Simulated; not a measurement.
## Run report: CH6NOSi (charge +1), geometry relaxation

The run: geometry relaxation of CH6NOSi, charge +1, SMILES [NH3+][SiH2]C=O. Method and program: RKS PBE0/def2-SVP.

It belongs to a series of runs on one base structure; here: end point A relaxed.

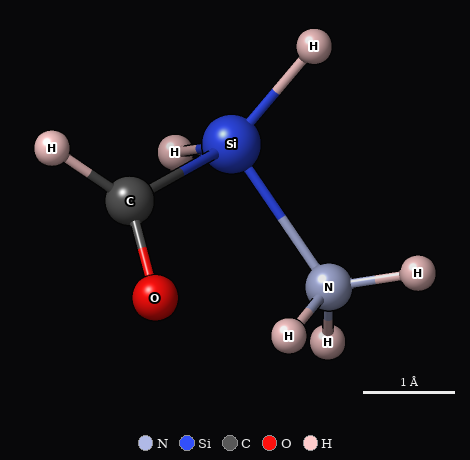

Fig. 1: The input geometry (ball-and-stick view, seen at an oblique angle).

## Results in brief

| quantity | value |
| --- | --- |
| outcome | converged |
| total energy | −12527.9359 eV |
| mean-field energy | −12527.9359 eV |
| largest force (length of the vector) at the end | 0.017 eV/Å |
| hardware | 1 thread of Arm Neoverse N1, 98 GiB of memory available, shared host |
| wall time | 38 s |
| peak memory | 0.17 GiB |

## The input
```yaml
crystal:
  periodic: [false, false, false]
  atoms:
    - { symbol: "N", position_ang: [-0.92243, 0.77063, 0.33168] }
    - { symbol: Si, position_ang: [0.00888, -0.88451, 0.47522] }
    - { symbol: C, position_ang: [1.28689, -0.31327, -0.87772] }
    - { symbol: O, position_ang: [1.13177, 0.78655, -1.34849] }
    - { symbol: H, position_ang: [-0.93705, 1.34333, 1.17799] }
    - { symbol: H, position_ang: [-1.88635, 0.70598, -0.0024] }
    - { symbol: H, position_ang: [-0.37699, 1.29491, -0.39373] }
    - { symbol: H, position_ang: [0.52889, -0.88249, 1.83112] }
    - { symbol: H, position_ang: [-0.9527, -1.87143, 0.01664] }
    - { symbol: H, position_ang: [2.1191, -0.9497, -1.21029] }
total_charge: 1
basis:
  gaussian: { orbitals: def2-SVP }
hamiltonian:
  xc: pbe0
relax:
  f_tol: 0.015
  max_steps: 40
output:
  orbitals: {}
```

Launched with:
```bash
dft run input.yaml --threads 1 --pin off --max-ram 2048MiB --backend cpu --events-out ev --progress --plain --runs-dir out
```

## The program's output
```
The last accepted step is kept in [file] (removed where the run ends without a failure and the disk answers)
Engine: dft, aarch64-unknown-linux-gnu
Functional definition: PBE0
  parameter a = 0.25
  parameter kappa = 0.804
  parameter beta = 0.06672455060314922
  exchange = (1 - a)*pbe_x(kappa = kappa, mu = beta*pi^2/3) + a*exact_x
  correlation = pbe_c(beta = beta)
961 factors; integrals over basis functions are off by at most 4.8e-4 eV
mean field evaluation 1: about -12515.9821 eV, gradient 7.7e1 eV
mean field evaluation 2: about -12469.3607 eV, gradient 1.5e2 eV
mean field evaluation 4: about -12527.6143 eV, gradient 1.1e1 eV
mean field evaluation 8: about -12527.8864 eV, gradient 2.3e-1 eV
mean field -12527.88651912 eV, -460.3913378711 hartree, gradient 5.9e-5 eV, S^2 0.000000; 0 other end points of the search recorded, 0 dependent functions left out
the calculation of the forces begins
reference -12527.88654334 eV, -460.3913387612 hartree; 20, 20 occupied and 70, 70 virtual orbitals, 961 factors
relax step   1: F+E_penalty+E_count = -12527.88651912 eV  Δ(F+E_penalty+E_count) = +0.000e0 eV  max|allowed force component| = 1.114e0 eV/Å  Δτ_max = 0.0000 Å  (25 SCF iters, accepted)
these checks for a lower state are left out or cut short: starts, cluster_reference, orbital_swaps, neighbouring_geometries, increment
961 factors; integrals over basis functions are off by at most 4.9e-4 eV
mean field evaluation 16: about -12527.9055 eV, gradient 2.3e0 eV
mean field -12527.93184670 eV, -460.3930036291 hartree, gradient 1.2e-5 eV, S^2 0.000000; 0 other end points of the search recorded, 0 dependent functions left out
the calculation of the forces begins
reference -12527.93187113 eV, -460.3930045268 hartree; 20, 20 occupied and 70, 70 virtual orbitals, 961 factors
relax step   2: F+E_penalty+E_count = -12527.93184670 eV  Δ(F+E_penalty+E_count) = -4.533e-2 eV  max|allowed force component| = 2.290e-1 eV/Å  Δτ_max = 0.0399 Å  (29 SCF iters, accepted)
these checks for a lower state are left out or cut short: starts, cluster_reference, orbital_swaps, neighbouring_geometries, increment
961 factors; integrals over basis functions are off by at most 4.9e-4 eV
mean field -12527.93557871 eV, -460.3931407778 hartree, gradient 1.2e-5 eV, S^2 0.000000; 0 other end points of the search recorded, 0 dependent functions left out
the calculation of the forces begins
reference -12527.93560311 eV, -460.3931416745 hartree; 20, 20 occupied and 70, 70 virtual orbitals, 961 factors
relax step   3: F+E_penalty+E_count = -12527.93557871 eV  Δ(F+E_penalty+E_count) = -3.732e-3 eV  max|allowed force component| = 4.242e-2 eV/Å  Δτ_max = 0.0163 Å  (29 SCF iters, accepted)
these checks for a lower state are left out or cut short: starts, cluster_reference, orbital_swaps, neighbouring_geometries, increment
961 factors; integrals over basis functions are off by at most 4.9e-4 eV
mean field evaluation 32: about -12527.9353 eV, gradient 1.0e-1 eV
mean field -12527.93536308 eV, -460.3931328535 hartree, gradient 1.2e-5 eV, S^2 0.000000; 0 other end points of the search recorded, 0 dependent functions left out
the calculation of the forces begins
reference -12527.93538747 eV, -460.3931337499 hartree; 20, 20 occupied and 70, 70 virtual orbitals, 961 factors
relax step   4: F+E_penalty+E_count = -12527.93536308 eV  Δ(F+E_penalty+E_count) = +2.156e-4 eV  max|allowed force component| = 8.241e-2 eV/Å  Δτ_max = 0.0076 Å  (31 SCF iters, rejected (line search))
these checks for a lower state are left out or cut short: starts, cluster_reference, orbital_swaps, neighbouring_geometries, increment
961 factors; integrals over basis functions are off by at most 4.9e-4 eV
mean field -12527.93583618 eV, -460.3931502395 hartree, gradient 1.3e-5 eV, S^2 0.000000; 0 other end points of the search recorded, 0 dependent functions left out
the calculation of the forces begins
reference -12527.93586057 eV, -460.3931511359 hartree; 20, 20 occupied and 70, 70 virtual orbitals, 961 factors
relax step   5: F+E_penalty+E_count = -12527.93583618 eV  Δ(F+E_penalty+E_count) = -2.575e-4 eV  max|allowed force component| = 1.305e-2 eV/Å  Δτ_max = 0.0035 Å  (24 SCF iters, accepted)
```

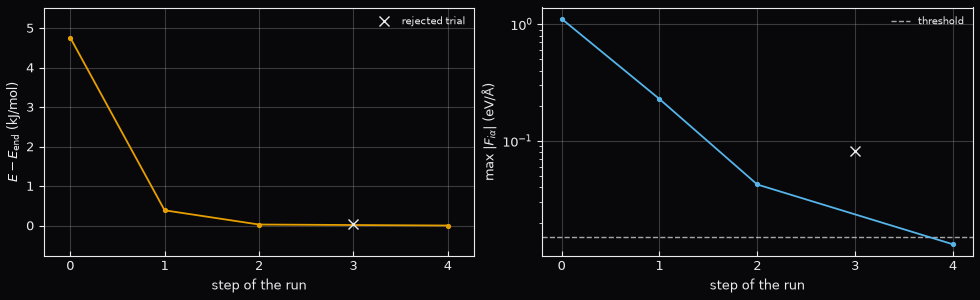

Fig. 2: Progress of the relaxation, step by step (the first geometry is step 0 here and step 1 in the log).

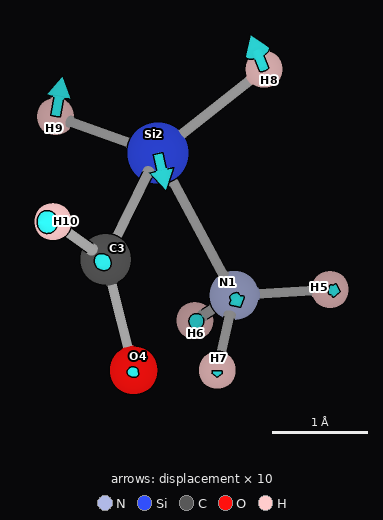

Fig. 3: The starting structure with the displacements as teal arrows, magnified 10 times (ball-and-stick view, seen at a tilt). The two geometries are laid on each other by the best rigid fit. The largest moves after the best rigid fit, 0.046 Å, are those of H8 and H9. By element the largest moves are H 0.046 Å, Si 0.043 Å, C 0.022 Å, N 0.018 Å, O 0.010 Å. Among the contacts that change: Si2–H8 1.452 → 1.480 Å, N1–Si2 1.905 → 1.885 Å, C3–H10 1.099 → 1.114 Å, N1–H5 1.022 → 1.027 Å. Among the angles that change: H8–Si2–H9 122.2° → 116.3°. Over 4 geometry steps the energy falls by 4.76 kJ/mol. The largest force component goes from 1.1 to 0.013 eV/Å. The line search rejected the trial step at point 3 (counted from 0) and went back. (Atoms are counted from 1 in the order of the input.)

```
961 factors; integrals over basis functions are off by at most 4.9e-4 eV
mean field -12527.93583618 eV, -460.3931502395 hartree, gradient 1.3e-5 eV, S^2 0.000000; 1 other end points of the search recorded, 0 dependent functions left out
the calculation of the forces begins
reference -12527.93586057 eV, -460.3931511359 hartree; 20, 20 occupied and 70, 70 virtual orbitals, 961 factors
Total energy: -12527.93586057 eV, -460.3931511359 hartree
Atom 0 at    -0.931625     0.785549     0.330516 Å, force    -0.008059    -0.005884     0.003552 eV/Å
Atom 1 at     0.003506    -0.846211     0.457380 Å, force    -0.001737     0.008859     0.005767 eV/Å
Atom 2 at     1.303836    -0.311760    -0.891246 Å, force     0.002958    -0.012275    -0.004255 eV/Å
Atom 3 at     1.138168     0.790575    -1.355342 Å, force    -0.006692     0.008383     0.003389 eV/Å
Atom 4 at    -0.941313     1.352194     1.186576 Å, force    -0.000836    -0.001520    -0.000207 eV/Å
Atom 5 at    -1.901335     0.709282     0.002026 Å, force    -0.000065     0.000092     0.003165 eV/Å
Atom 6 at    -0.377724     1.301313    -0.399006 Å, force     0.013045     0.002255    -0.010047 eV/Å
Atom 7 at     0.511354    -0.922082     1.845918 Å, force     0.000440    -0.002046    -0.003077 eV/Å
Atom 8 at    -0.951528    -1.901644     0.050602 Å, force     0.002839     0.000729    -0.001601 eV/Å
Atom 9 at     2.146673    -0.957215    -1.227404 Å, force    -0.001893     0.001408     0.003315 eV/Å
Dipole moment:    -0.652682    -0.023681     0.542635 e Å
```

## Trajectory as extended XYZ (Å, eV, eV/Å), 5 frames, from step=1 to step=5
```
10
Properties=species:S:1:pos:R:3:forces:R:3 step=1 energy=-12527.88652
N    -0.9224    0.7706    0.3317    0.0458  -0.1499   0.0234
Si    0.0089   -0.8845    0.4752   -0.0327   1.1140  -0.5854
C     1.2869   -0.3133   -0.8777   -0.0358   0.0180   0.0201
O     1.1318    0.7865   -1.3485   -0.1227   0.0722   0.0606
H    -0.9371    1.3433    1.1780   -0.0058   0.0700   0.1926
H    -1.8863    0.7060   -0.0024   -0.1891  -0.0624  -0.0272
H    -0.3770    1.2949   -0.3937    0.1372  -0.0611  -0.0643
H     0.5289   -0.8825    1.8311    0.1391  -0.2095   0.5426
H    -0.9527   -1.8714    0.0166   -0.3080  -0.5128  -0.0098
H     2.1191   -0.9497   -1.2103    0.3720  -0.2785  -0.1527
10
Properties=species:S:1:pos:R:3:forces:R:3 step=2 energy=-12527.93185
N    -0.9413    0.7895    0.3367    0.1660  -0.1278  -0.0788
Si    0.0038   -0.8507    0.4605    0.0207   0.2290  -0.1404
C     1.3071   -0.3200   -0.8903   -0.1139   0.0741   0.0485
O     1.1453    0.7814   -1.3569   -0.0546   0.0682   0.0095
H    -0.9530    1.3614    1.1877    0.0145   0.0009   0.0602
H    -1.9083    0.7201    0.0023   -0.0446  -0.0406  -0.0079
H    -0.3836    1.3014   -0.3917    0.0142   0.0141  -0.0139
H     0.5236   -0.9207    1.8378    0.0072  -0.0208   0.1272
H    -0.9414   -1.9010    0.0410   -0.0926  -0.0874   0.0025
H     2.1476   -0.9615   -1.2272    0.0830  -0.1097  -0.0070
10
Properties=species:S:1:pos:R:3:forces:R:3 step=3 energy=-12527.93558
N    -0.9323    0.7869    0.3306    0.0122  -0.0380   0.0028
Si    0.0050   -0.8480    0.4576   -0.0394   0.0424   0.0010
C     1.3036   -0.3124   -0.8931    0.0268   0.0197  -0.0050
O     1.1401    0.7909   -1.3564   -0.0216  -0.0225   0.0206
H    -0.9430    1.3538    1.1864   -0.0009  -0.0068   0.0019
H    -1.9017    0.7110    0.0007    0.0012  -0.0058   0.0080
H    -0.3790    1.3037   -0.3981    0.0189  -0.0024  -0.0104
H     0.5113   -0.9250    1.8476    0.0006   0.0053  -0.0211
H    -0.9518   -1.9041    0.0531    0.0138   0.0155  -0.0012
H     2.1478   -0.9566   -1.2284   -0.0115  -0.0075   0.0034
10
Properties=species:S:1:pos:R:3:forces:R:3 step=4 energy=-12527.93536 accepted=F
N    -0.9317    0.7857    0.3304   -0.0071  -0.0052   0.0087
Si    0.0048   -0.8455    0.4585    0.0102   0.0167   0.0300
C     1.3073   -0.3096   -0.8874   -0.0496  -0.0496  -0.0824
O     1.1379    0.7901   -1.3566    0.0119   0.0147   0.0318
H    -0.9444    1.3514    1.1870   -0.0017  -0.0023  -0.0015
H    -1.9004    0.7084   -0.0008    0.0027   0.0010   0.0042
H    -0.3768    1.3030   -0.3972    0.0125   0.0000  -0.0122
H     0.5108   -0.9223    1.8480   -0.0066  -0.0007  -0.0059
H    -0.9503   -1.9011    0.0508    0.0128   0.0055  -0.0061
H     2.1428   -0.9602   -1.2328    0.0148   0.0199   0.0336
10
Properties=species:S:1:pos:R:3:forces:R:3 step=5 energy=-12527.93584
N    -0.9316    0.7855    0.3305   -0.0081  -0.0059   0.0036
Si    0.0035   -0.8462    0.4574   -0.0017   0.0089   0.0058
C     1.3038   -0.3118   -0.8912    0.0030  -0.0123  -0.0043
O     1.1382    0.7906   -1.3553   -0.0067   0.0084   0.0034
H    -0.9413    1.3522    1.1866   -0.0008  -0.0015  -0.0002
H    -1.9013    0.7093    0.0020   -0.0001   0.0001   0.0032
H    -0.3777    1.3013   -0.3990    0.0130   0.0023  -0.0100
H     0.5114   -0.9221    1.8459    0.0004  -0.0020  -0.0031
H    -0.9515   -1.9016    0.0506    0.0028   0.0007  -0.0016
H     2.1467   -0.9572   -1.2274   -0.0019   0.0014   0.0033
```

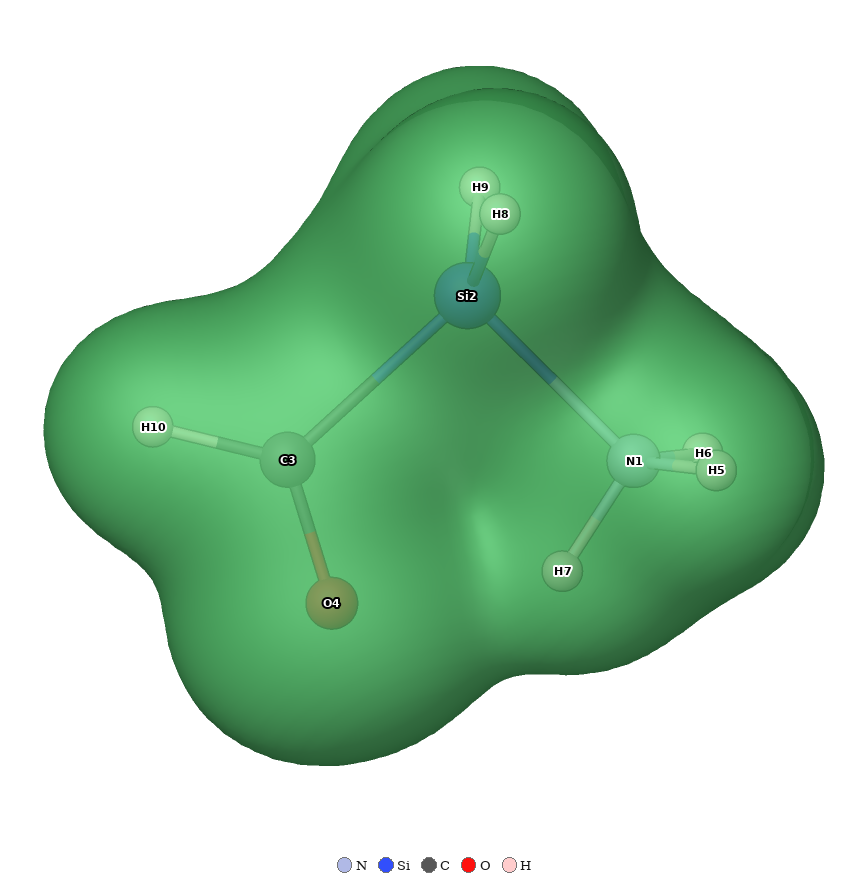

Fig. 4: Isosurface of the electron density at 0.05 e/Å³ (green), seen face on. At this value the surface is in one piece. On the grid the lowest density along these lines, outside the cores, is 2.8 e/Å³ (C–O, 1.21 Å), 0.61 e/Å³ (Si–N, 1.88 Å), 0.75 e/Å³ (C–Si, 1.95 Å) and 2.1 e/Å³ (N–H, 1.03 Å).

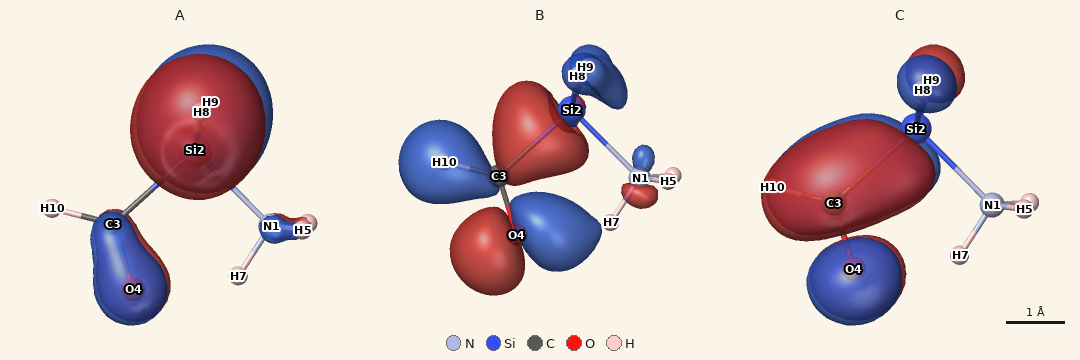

Fig. 5: Three frontier orbitals at ±0.1 Å⁻³ᐟ² (blue and red are the two phases). A is the HOMO−1 (−15.52 eV). Its weight (Hirshfeld) is mainly on Si2 (40 %), H8 (25 %), H9 (25 %) and O4 (10 %). B is the HOMO (−12.58 eV). By Hirshfeld shares it lies mainly on O4 (50 %), C3 (20 %), Si2 (15 %) and H10 (10 %). C is the LUMO (−6.71 eV). It lies mainly on C3 (40 %), O4 (35 %) and Si2 (15 %); π-antibonding (π*) across C3–O4. The HOMO–LUMO gap is 5.87 eV between the orbital energies.

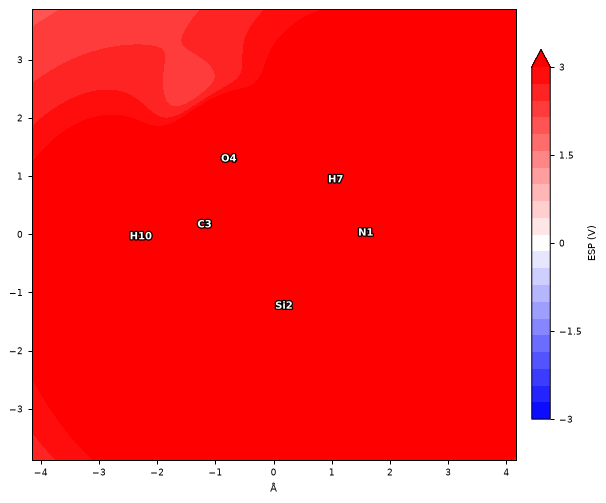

Fig. 6: Electrostatic potential on the plane of atoms N1, Si2 and C3. Atoms in the plane: N, Si, C, O and H. The potential has no marked negative region in this plane.
